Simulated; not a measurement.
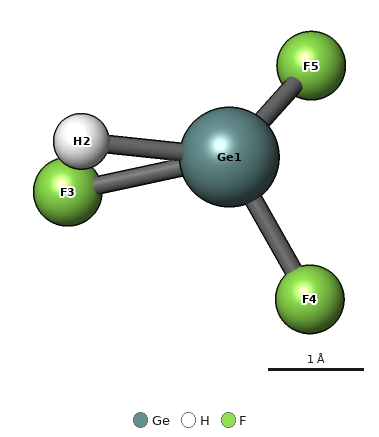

Figure 1. The starting structure (ball-and-stick view, seen at a tilt; atoms are numbered from 1 in the order of the input). Sticks mark near contacts. Bond lengths as drawn: F–Ge 1.72 to 1.93 Å and Ge–H 1.61 Å.

Molecular dynamics of GeHF₃ (part 1 of 5)

GeHF₃, computed with RKS PBE0/def2-SVP.

It belongs to a series of runs on one base structure; here: dynamics from the highest image of the converged band. Figures and captions count atoms from 1; the log counts them from 0 in places.

**Input file**
```yaml
crystal:
  periodic: [false, false, false]
  atoms:
    - { symbol: Ge, position_ang: [-0.207268, 0.0045, 0.345863] }
    - { symbol: H, position_ang: [0.965833, 0.009227, 1.45453] }
    - { symbol: F, position_ang: [1.726431, -0.01578, 0.336433] }
    - { symbol: F, position_ang: [-0.624768, 1.340236, -0.660071] }
    - { symbol: F, position_ang: [-0.666828, -1.338183, -0.632055] }
basis:
  gaussian: { orbitals: def2-SVP }
hamiltonian:
  xc: pbe0
md:
  timestep: 0.5
  n_steps: 200
  ensemble: nve
  temperature: 100.0
  initial_velocities: maxwell_boltzmann
  seed: 11318
```

Machine: 2 threads of Arm Neoverse V2, 24 GiB of memory available, shared host.

Launch command:
```bash
dft run input.yaml --threads 2 --pin off --max-ram 3072MiB --backend cpu --events-out ev --progress --plain --runs-dir out
```

**Log**
```
Engine: dft, aarch64-unknown-linux-gnu
Functional definition: PBE0
  parameter a = 0.25
  parameter kappa = 0.804
  parameter beta = 0.06672455060314922
  exchange = (1 - a)*pbe_x(kappa = kappa, mu = beta*pi^2/3) + a*exact_x
  correlation = pbe_c(beta = beta)
809 factors; integrals over basis functions are off by at most 3.2e-4 eV
mean field evaluation 1: about -64652.6088 eV, gradient 5.2e1 eV
mean field evaluation 2: about -64641.1753 eV, gradient 1.0e2 eV
mean field evaluation 4: about -64656.9680 eV, gradient 4.0e0 eV
mean field evaluation 8: about -64657.0061 eV, gradient 5.8e-2 eV
mean field evaluation 16: about -64657.0061 eV, gradient 2.0e-5 eV
mean field -64657.00608488 eV, -2376.1011475266 hartree, gradient 2.0e-5 eV, S^2 0.000000; 0 other end points of the search recorded, 0 dependent functions left out
the calculation of the forces begins
reference -64657.00610478 eV, -2376.1011482577 hartree; 30, 30 occupied and 49, 49 virtual orbitals, 809 factors
md step     0: t =     0.00 fs  T =   100.0 K  F+E_penalty+E_count = -64657.00608488 eV  E_kin = 0.038778 eV  conserved = -64656.96730688 eV  (27 SCF iters)
these checks for a lower state are left out or cut short: starts, cluster_reference, orbital_swaps, neighbouring_geometries, increment
809 factors; integrals over basis functions are off by at most 3.2e-4 eV
mean field -64657.00587094 eV, -2376.1011396645 hartree, gradient 1.3e-5 eV, S^2 0.000000; 0 other end points of the search recorded, 0 dependent functions left out
the calculation of the forces begins
reference -64657.00589083 eV, -2376.1011403954 hartree; 30, 30 occupied and 49, 49 virtual orbitals, 809 factors
md step     1: t =     0.50 fs  T =    99.5 K  F+E_penalty+E_count = -64657.00587094 eV  E_kin = 0.038565 eV  conserved = -64656.96730565 eV  (25 SCF iters)
[... from here on the SCF iterations and repeated set-up lines of each step are left out, up to the last step ...]
md step     2: t =     1.00 fs  T =    98.0 K  F+E_penalty+E_count = -64657.00529791 eV  E_kin = 0.037995 eV  conserved = -64656.96730295 eV  (26 SCF iters)
md step     3: t =     1.50 fs  T =    95.7 K  F+E_penalty+E_count = -64657.00440726 eV  E_kin = 0.037108 eV  conserved = -64656.96729910 eV  (26 SCF iters)
md step     4: t =     2.00 fs  T =    92.7 K  F+E_penalty+E_count = -64657.00325901 eV  E_kin = 0.035965 eV  conserved = -64656.96729445 eV  (26 SCF iters)
md step     5: t =     2.50 fs  T =    89.3 K  F+E_penalty+E_count = -64657.00192580 eV  E_kin = 0.034636 eV  conserved = -64656.96728947 eV  (25 SCF iters)
md step     6: t =     3.00 fs  T =    85.6 K  F+E_penalty+E_count = -64657.00048612 eV  E_kin = 0.033202 eV  conserved = -64656.96728452 eV  (25 SCF iters)
md step     7: t =     3.50 fs  T =    81.8 K  F+E_penalty+E_count = -64656.99901816 eV  E_kin = 0.031738 eV  conserved = -64656.96727998 eV  (24 SCF iters)
md step     8: t =     4.00 fs  T =    78.2 K  F+E_penalty+E_count = -64656.99759419 eV  E_kin = 0.030318 eV  conserved = -64656.96727603 eV  (25 SCF iters)
md step     9: t =     4.50 fs  T =    74.8 K  F+E_penalty+E_count = -64656.99627695 eV  E_kin = 0.029004 eV  conserved = -64656.96727282 eV  (25 SCF iters)
md step    10: t =     5.00 fs  T =    71.8 K  F+E_penalty+E_count = -64656.99511757 eV  E_kin = 0.027847 eV  conserved = -64656.96727024 eV  (24 SCF iters)
md step    11: t =     5.50 fs  T =    69.3 K  F+E_penalty+E_count = -64656.99415627 eV  E_kin = 0.026888 eV  conserved = -64656.96726831 eV  (24 SCF iters)
md step    12: t =     6.00 fs  T =    67.5 K  F+E_penalty+E_count = -64656.99342451 eV  E_kin = 0.026158 eV  conserved = -64656.96726658 eV  (26 SCF iters)
md step    13: t =     6.50 fs  T =    66.2 K  F+E_penalty+E_count = -64656.99295042 eV  E_kin = 0.025686 eV  conserved = -64656.96726465 eV  (26 SCF iters)
md step    14: t =     7.00 fs  T =    65.8 K  F+E_penalty+E_count = -64656.99276558 eV  E_kin = 0.025504 eV  conserved = -64656.96726198 eV  (26 SCF iters)
md step    15: t =     7.50 fs  T =    66.2 K  F+E_penalty+E_count = -64656.99291338 eV  E_kin = 0.025656 eV  conserved = -64656.96725757 eV  (26 SCF iters)
md step    16: t =     8.00 fs  T =    67.6 K  F+E_penalty+E_count = -64656.99346039 eV  E_kin = 0.026209 eV  conserved = -64656.96725155 eV  (25 SCF iters)
md step    17: t =     8.50 fs  T =    70.3 K  F+E_penalty+E_count = -64656.99450301 eV  E_kin = 0.027262 eV  conserved = -64656.96724144 eV  (25 SCF iters)
md step    18: t =     9.00 fs  T =    74.7 K  F+E_penalty+E_count = -64656.99618529 eV  E_kin = 0.028956 eV  conserved = -64656.96722949 eV  (26 SCF iters)
md step    19: t =     9.50 fs  T =    81.2 K  F+E_penalty+E_count = -64656.99869979 eV  E_kin = 0.031486 eV  conserved = -64656.96721374 eV  (26 SCF iters)
md step    20: t =    10.00 fs  T =    90.5 K  F+E_penalty+E_count = -64657.00230177 eV  E_kin = 0.035108 eV  conserved = -64656.96719380 eV  (26 SCF iters)
md step    21: t =    10.50 fs  T =   103.5 K  F+E_penalty+E_count = -64657.00731481 eV  E_kin = 0.040146 eV  conserved = -64656.96716930 eV  (28 SCF iters)
md step    22: t =    11.00 fs  T =   121.2 K  F+E_penalty+E_count = -64657.01413618 eV  E_kin = 0.046996 eV  conserved = -64656.96714009 eV  (32 SCF iters)
md step    23: t =    11.50 fs  T =   144.8 K  F+E_penalty+E_count = -64657.02324035 eV  E_kin = 0.056134 eV  conserved = -64656.96710615 eV  (31 SCF iters)
md step    24: t =    12.00 fs  T =   175.6 K  F+E_penalty+E_count = -64657.03518069 eV  E_kin = 0.068113 eV  conserved = -64656.96706758 eV  (32 SCF iters)
md step    25: t =    12.50 fs  T =   215.5 K  F+E_penalty+E_count = -64657.05058959 eV  E_kin = 0.083565 eV  conserved = -64656.96702466 eV  (31 SCF iters)
md step    26: t =    13.00 fs  T =   266.1 K  F+E_penalty+E_count = -64657.07017651 eV  E_kin = 0.103199 eV  conserved = -64656.96697790 eV  (31 SCF iters)
md step    27: t =    13.50 fs  T =   329.6 K  F+E_penalty+E_count = -64657.09472319 eV  E_kin = 0.127795 eV  conserved = -64656.96692821 eV  (31 SCF iters)
md step    28: t =    14.00 fs  T =   408.0 K  F+E_penalty+E_count = -64657.12507428 eV  E_kin = 0.158198 eV  conserved = -64656.96687676 eV  (30 SCF iters)
md step    29: t =    14.50 fs  T =   503.6 K  F+E_penalty+E_count = -64657.16212217 eV  E_kin = 0.195296 eV  conserved = -64656.96682588 eV  (31 SCF iters)
md step    30: t =    15.00 fs  T =   618.9 K  F+E_penalty+E_count = -64657.20678068 eV  E_kin = 0.240002 eV  conserved = -64656.96677857 eV  (30 SCF iters)
md step    31: t =    15.50 fs  T =   756.1 K  F+E_penalty+E_count = -64657.25994665 eV  E_kin = 0.293208 eV  conserved = -64656.96673872 eV  (31 SCF iters)
md step    32: t =    16.00 fs  T =   917.4 K  F+E_penalty+E_count = -64657.32244638 eV  E_kin = 0.355734 eV  conserved = -64656.96671208 eV  (30 SCF iters)
md step    33: t =    16.50 fs  T =  1104.4 K  F+E_penalty+E_count = -64657.39496139 eV  E_kin = 0.428257 eV  conserved = -64656.96670424 eV  (31 SCF iters)
md step    34: t =    17.00 fs  T =  1318.3 K  F+E_penalty+E_count = -64657.47794151 eV  E_kin = 0.511218 eV  conserved = -64656.96672317 eV  (30 SCF iters)
md step    35: t =    17.50 fs  T =  1559.4 K  F+E_penalty+E_count = -64657.57149829 eV  E_kin = 0.604722 eV  conserved = -64656.96677652 eV  (31 SCF iters)
md step    36: t =    18.00 fs  T =  1826.9 K  F+E_penalty+E_count = -64657.67529533 eV  E_kin = 0.708424 eV  conserved = -64656.96687135 eV  (30 SCF iters)
md step    37: t =    18.50 fs  T =  2118.3 K  F+E_penalty+E_count = -64657.78844841 eV  E_kin = 0.821436 eV  conserved = -64656.96701211 eV  (29 SCF iters)
md step    38: t =    19.00 fs  T =  2429.9 K  F+E_penalty+E_count = -64657.90946075 eV  E_kin = 0.942262 eV  conserved = -64656.96719836 eV  (29 SCF iters)
md step    39: t =    19.50 fs  T =  2756.2 K  F+E_penalty+E_count = -64658.03621950 eV  E_kin = 1.068795 eV  conserved = -64656.96742481 eV  (30 SCF iters)
md step    40: t =    20.00 fs  T =  3090.4 K  F+E_penalty+E_count = -64658.16606877 eV  E_kin = 1.198389 eV  conserved = -64656.96767966 eV  (28 SCF iters)
md step    41: t =    20.50 fs  T =  3424.7 K  F+E_penalty+E_count = -64658.29596696 eV  E_kin = 1.328020 eV  conserved = -64656.96794659 eV  (29 SCF iters)
md step    42: t =    21.00 fs  T =  3750.8 K  F+E_penalty+E_count = -64658.42270269 eV  E_kin = 1.454494 eV  conserved = -64656.96820894 eV  (29 SCF iters)
md step    43: t =    21.50 fs  T =  4060.8 K  F+E_penalty+E_count = -64658.54313184 eV  E_kin = 1.574679 eV  conserved = -64656.96845253 eV  (29 SCF iters)
md step    44: t =    22.00 fs  T =  4347.1 K  F+E_penalty+E_count = -64658.65439420 eV  E_kin = 1.685733 eV  conserved = -64656.96866081 eV  (29 SCF iters)
md step    45: t =    22.50 fs  T =  4603.8 K  F+E_penalty+E_count = -64658.75410532 eV  E_kin = 1.785278 eV  conserved = -64656.96882713 eV  (29 SCF iters)
md step    46: t =    23.00 fs  T =  4826.2 K  F+E_penalty+E_count = -64658.84046576 eV  E_kin = 1.871518 eV  conserved = -64656.96894789 eV  (28 SCF iters)
md step    47: t =    23.50 fs  T =  5011.3 K  F+E_penalty+E_count = -64658.91231535 eV  E_kin = 1.943294 eV  conserved = -64656.96902138 eV  (28 SCF iters)
md step    48: t =    24.00 fs  T =  5157.8 K  F+E_penalty+E_count = -64658.96913772 eV  E_kin = 2.000087 eV  conserved = -64656.96905115 eV  (28 SCF iters)
md step    49: t =    24.50 fs  T =  5265.8 K  F+E_penalty+E_count = -64659.01100222 eV  E_kin = 2.041959 eV  conserved = -64656.96904325 eV  (29 SCF iters)
md step    50: t =    25.00 fs  T =  5336.7 K  F+E_penalty+E_count = -64659.03846622 eV  E_kin = 2.069459 eV  conserved = -64656.96900675 eV  (29 SCF iters)
md step    51: t =    25.50 fs  T =  5372.9 K  F+E_penalty+E_count = -64659.05244774 eV  E_kin = 2.083497 eV  conserved = -64656.96895044 eV  (30 SCF iters)
md step    52: t =    26.00 fs  T =  5377.3 K  F+E_penalty+E_count = -64659.05409229 eV  E_kin = 2.085211 eV  conserved = -64656.96888160 eV  (29 SCF iters)
md step    53: t =    26.50 fs  T =  5353.1 K  F+E_penalty+E_count = -64659.04465279 eV  E_kin = 2.075844 eV  conserved = -64656.96880922 eV  (28 SCF iters)
md step    54: t =    27.00 fs  T =  5303.6 K  F+E_penalty+E_count = -64659.02537961 eV  E_kin = 2.056641 eV  conserved = -64656.96873882 eV  (30 SCF iters)
md step    55: t =    27.50 fs  T =  5231.7 K  F+E_penalty+E_count = -64658.99744117 eV  E_kin = 2.028767 eV  conserved = -64656.96867386 eV  (30 SCF iters)
md step    56: t =    28.00 fs  T =  5140.2 K  F+E_penalty+E_count = -64658.96186930 eV  E_kin = 1.993253 eV  conserved = -64656.96861664 eV  (29 SCF iters)
md step    57: t =    28.50 fs  T =  5031.1 K  F+E_penalty+E_count = -64658.91952744 eV  E_kin = 1.950957 eV  conserved = -64656.96857050 eV  (29 SCF iters)
md step    58: t =    29.00 fs  T =  4906.3 K  F+E_penalty+E_count = -64658.87108823 eV  E_kin = 1.902554 eV  conserved = -64656.96853400 eV  (29 SCF iters)
md step    59: t =    29.50 fs  T =  4767.0 K  F+E_penalty+E_count = -64658.81703636 eV  E_kin = 1.848529 eV  conserved = -64656.96850711 eV  (29 SCF iters)
md step    60: t =    30.00 fs  T =  4613.9 K  F+E_penalty+E_count = -64658.75767260 eV  E_kin = 1.789184 eV  conserved = -64656.96848894 eV  (27 SCF iters)
md step    61: t =    30.50 fs  T =  4447.5 K  F+E_penalty+E_count = -64658.69312804 eV  E_kin = 1.724650 eV  conserved = -64656.96847821 eV  (28 SCF iters)
md step    62: t =    31.00 fs  T =  4267.7 K  F+E_penalty+E_count = -64658.62338422 eV  E_kin = 1.654910 eV  conserved = -64656.96847382 eV  (29 SCF iters)
md step    63: t =    31.50 fs  T =  4074.0 K  F+E_penalty+E_count = -64658.54829635 eV  E_kin = 1.579823 eV  conserved = -64656.96847305 eV  (29 SCF iters)
md step    64: t =    32.00 fs  T =  3866.0 K  F+E_penalty+E_count = -64658.46762626 eV  E_kin = 1.499153 eV  conserved = -64656.96847336 eV  (29 SCF iters)
md step    65: t =    32.50 fs  T =  3642.8 K  F+E_penalty+E_count = -64658.38108466 eV  E_kin = 1.412612 eV  conserved = -64656.96847227 eV  (29 SCF iters)
md step    66: t =    33.00 fs  T =  3403.8 K  F+E_penalty+E_count = -64658.28838499 eV  E_kin = 1.319920 eV  conserved = -64656.96846507 eV  (29 SCF iters)
md step    67: t =    33.50 fs  T =  3148.4 K  F+E_penalty+E_count = -64658.18931946 eV  E_kin = 1.220874 eV  conserved = -64656.96844535 eV  (28 SCF iters)
md step    68: t =    34.00 fs  T =  2876.5 K  F+E_penalty+E_count = -64658.08386191 eV  E_kin = 1.115456 eV  conserved = -64656.96840546 eV  (28 SCF iters)
md step    69: t =    34.50 fs  T =  2589.0 K  F+E_penalty+E_count = -64657.97229809 eV  E_kin = 1.003962 eV  conserved = -64656.96833561 eV  (29 SCF iters)
md step    70: t =    35.00 fs  T =  2287.8 K  F+E_penalty+E_count = -64657.85538737 eV  E_kin = 0.887163 eV  conserved = -64656.96822406 eV  (29 SCF iters)
md step    71: t =    35.50 fs  T =  1976.6 K  F+E_penalty+E_count = -64657.73454641 eV  E_kin = 0.766483 eV  conserved = -64656.96806383 eV  (29 SCF iters)
md step    72: t =    36.00 fs  T =  1661.2 K  F+E_penalty+E_count = -64657.61201009 eV  E_kin = 0.644164 eV  conserved = -64656.96784594 eV  (29 SCF iters)
md step    73: t =    36.50 fs  T =  1349.7 K  F+E_penalty+E_count = -64657.49095932 eV  E_kin = 0.523389 eV  conserved = -64656.96757043 eV  (29 SCF iters)
md step    74: t =    37.00 fs  T =  1052.9 K  F+E_penalty+E_count = -64657.37552927 eV  E_kin = 0.408281 eV  conserved = -64656.96724788 eV  (29 SCF iters)
md step    75: t =    37.50 fs  T =   783.3 K  F+E_penalty+E_count = -64657.27064599 eV  E_kin = 0.303744 eV  conserved = -64656.96690191 eV  (29 SCF iters)
md step    76: t =    38.00 fs  T =   554.6 K  F+E_penalty+E_count = -64657.18164751 eV  E_kin = 0.215078 eV  conserved = -64656.96656977 eV  (30 SCF iters)
md step    77: t =    38.50 fs  T =   380.1 K  F+E_penalty+E_count = -64657.11369589 eV  E_kin = 0.147400 eV  conserved = -64656.96629600 eV  (30 SCF iters)
md step    78: t =    39.00 fs  T =   270.6 K  F+E_penalty+E_count = -64657.07106842 eV  E_kin = 0.104945 eV  conserved = -64656.96612319 eV  (30 SCF iters)
md step    79: t =    39.50 fs  T =   233.1 K  F+E_penalty+E_count = -64657.05647863 eV  E_kin = 0.090399 eV  conserved = -64656.96608000 eV  (27 SCF iters)
md step    80: t =    40.00 fs  T =   269.3 K  F+E_penalty+E_count = -64657.07061173 eV  E_kin = 0.104440 eV  conserved = -64656.96617145 eV  (23 SCF iters)
md step    81: t =    40.50 fs  T =   375.6 K  F+E_penalty+E_count = -64657.11202018 eV  E_kin = 0.145641 eV  conserved = -64656.96637930 eV  (31 SCF iters)
md step    82: t =    41.00 fs  T =   543.5 K  F+E_penalty+E_count = -64657.17740540 eV  E_kin = 0.210739 eV  conserved = -64656.96666594 eV  (31 SCF iters)
md step    83: t =    41.50 fs  T =   761.3 K  F+E_penalty+E_count = -64657.26220159 eV  E_kin = 0.295215 eV  conserved = -64656.96698626 eV  (30 SCF iters)
md step    84: t =    42.00 fs  T =  1016.0 K  F+E_penalty+E_count = -64657.36128622 eV  E_kin = 0.393987 eV  conserved = -64656.96729936 eV  (30 SCF iters)
md step    85: t =    42.50 fs  T =  1294.7 K  F+E_penalty+E_count = -64657.46963716 eV  E_kin = 0.502061 eV  conserved = -64656.96757568 eV  (29 SCF iters)
md step    86: t =    43.00 fs  T =  1586.0 K  F+E_penalty+E_count = -64657.58281604 eV  E_kin = 0.615016 eV  conserved = -64656.96780003 eV  (29 SCF iters)
md step    87: t =    43.50 fs  T =  1880.6 K  F+E_penalty+E_count = -64657.69723369 eV  E_kin = 0.729265 eV  conserved = -64656.96796871 eV  (29 SCF iters)
md step    88: t =    44.00 fs  T =  2171.7 K  F+E_penalty+E_count = -64657.81022366 eV  E_kin = 0.842137 eV  conserved = -64656.96808621 eV  (29 SCF iters)
md step    89: t =    44.50 fs  T =  2454.5 K  F+E_penalty+E_count = -64657.91997683 eV  E_kin = 0.951815 eV  conserved = -64656.96816153 eV  (29 SCF iters)
md step    90: t =    45.00 fs  T =  2726.3 K  F+E_penalty+E_count = -64658.02540081 eV  E_kin = 1.057194 eV  conserved = -64656.96820638 eV  (29 SCF iters)
md step    91: t =    45.50 fs  T =  2985.5 K  F+E_penalty+E_count = -64658.12594801 eV  E_kin = 1.157720 eV  conserved = -64656.96822832 eV  (29 SCF iters)
md step    92: t =    46.00 fs  T =  3231.8 K  F+E_penalty+E_count = -64658.22145717 eV  E_kin = 1.253220 eV  conserved = -64656.96823680 eV  (29 SCF iters)
md step    93: t =    46.50 fs  T =  3465.3 K  F+E_penalty+E_count = -64658.31200338 eV  E_kin = 1.343765 eV  conserved = -64656.96823847 eV  (29 SCF iters)
md step    94: t =    47.00 fs  T =  3686.5 K  F+E_penalty+E_count = -64658.39778297 eV  E_kin = 1.429544 eV  conserved = -64656.96823891 eV  (29 SCF iters)
md step    95: t =    47.50 fs  T =  3896.0 K  F+E_penalty+E_count = -64658.47902002 eV  E_kin = 1.510778 eV  conserved = -64656.96824214 eV  (29 SCF iters)
md step    96: t =    48.00 fs  T =  4094.2 K  F+E_penalty+E_count = -64658.55589696 eV  E_kin = 1.587646 eV  conserved = -64656.96825048 eV  (28 SCF iters)
md step    97: t =    48.50 fs  T =  4281.4 K  F+E_penalty+E_count = -64658.62850751 eV  E_kin = 1.660241 eV  conserved = -64656.96826613 eV  (29 SCF iters)
md step    98: t =    49.00 fs  T =  4457.5 K  F+E_penalty+E_count = -64658.69681986 eV  E_kin = 1.728530 eV  conserved = -64656.96828979 eV  (26 SCF iters)
md step    99: t =    49.50 fs  T =  4622.0 K  F+E_penalty+E_count = -64658.76065483 eV  E_kin = 1.792334 eV  conserved = -64656.96832105 eV  (29 SCF iters)
md step   100: t =    50.00 fs  T =  4774.1 K  F+E_penalty+E_count = -64658.81967578 eV  E_kin = 1.851314 eV  conserved = -64656.96836227 eV  (28 SCF iters)
md step   101: t =    50.50 fs  T =  4912.5 K  F+E_penalty+E_count = -64658.87337735 eV  E_kin = 1.904967 eV  conserved = -64656.96841074 eV  (29 SCF iters)
md step   102: t =    51.00 fs  T =  5035.4 K  F+E_penalty+E_count = -64658.92110006 eV  E_kin = 1.952633 eV  conserved = -64656.96846676 eV  (29 SCF iters)
md step   103: t =    51.50 fs  T =  5140.8 K  F+E_penalty+E_count = -64658.96203870 eV  E_kin = 1.993511 eV  conserved = -64656.96852747 eV  (30 SCF iters)
md step   104: t =    52.00 fs  T =  5226.4 K  F+E_penalty+E_count = -64658.99527313 eV  E_kin = 2.026683 eV  conserved = -64656.96859045 eV  (28 SCF iters)
md step   105: t =    52.50 fs  T =  5289.5 K  F+E_penalty+E_count = -64659.01980556 eV  E_kin = 2.051153 eV  conserved = -64656.96865213 eV  (29 SCF iters)
md step   106: t =    53.00 fs  T =  5327.5 K  F+E_penalty+E_count = -64659.03461271 eV  E_kin = 2.065902 eV  conserved = -64656.96871042 eV  (29 SCF iters)
md step   107: t =    53.50 fs  T =  5337.9 K  F+E_penalty+E_count = -64659.03869897 eV  E_kin = 2.069940 eV  conserved = -64656.96875920 eV  (28 SCF iters)
md step   108: t =    54.00 fs  T =  5318.4 K  F+E_penalty+E_count = -64659.03117137 eV  E_kin = 2.062375 eV  conserved = -64656.96879594 eV  (29 SCF iters)
md step   109: t =    54.50 fs  T =  5267.1 K  F+E_penalty+E_count = -64659.01130055 eV  E_kin = 2.042489 eV  conserved = -64656.96881153 eV  (29 SCF iters)
md step   110: t =    55.00 fs  T =  5182.8 K  F+E_penalty+E_count = -64658.97860799 eV  E_kin = 2.009802 eV  conserved = -64656.96880581 eV  (29 SCF iters)
md step   111: t =    55.50 fs  T =  5065.1 K  F+E_penalty+E_count = -64658.93291872 eV  E_kin = 1.964145 eV  conserved = -64656.96877341 eV  (29 SCF iters)
md step   112: t =    56.00 fs  T =  4914.4 K  F+E_penalty+E_count = -64658.87442613 eV  E_kin = 1.905713 eV  conserved = -64656.96871324 eV  (30 SCF iters)
md step   113: t =    56.50 fs  T =  4732.3 K  F+E_penalty+E_count = -64658.80372214 eV  E_kin = 1.835097 eV  conserved = -64656.96862503 eV  (29 SCF iters)
md step   114: t =    57.00 fs  T =  4521.4 K  F+E_penalty+E_count = -64658.72180727 eV  E_kin = 1.753297 eV  conserved = -64656.96850997 eV  (29 SCF iters)
```

The PBE0/def2-SVP dynamics run behind this (5 atoms in its input) took 4.3 min (wall time) on 2 threads of Arm Neoverse V2. The machine was shared, so the time is rough. The program was a development build.
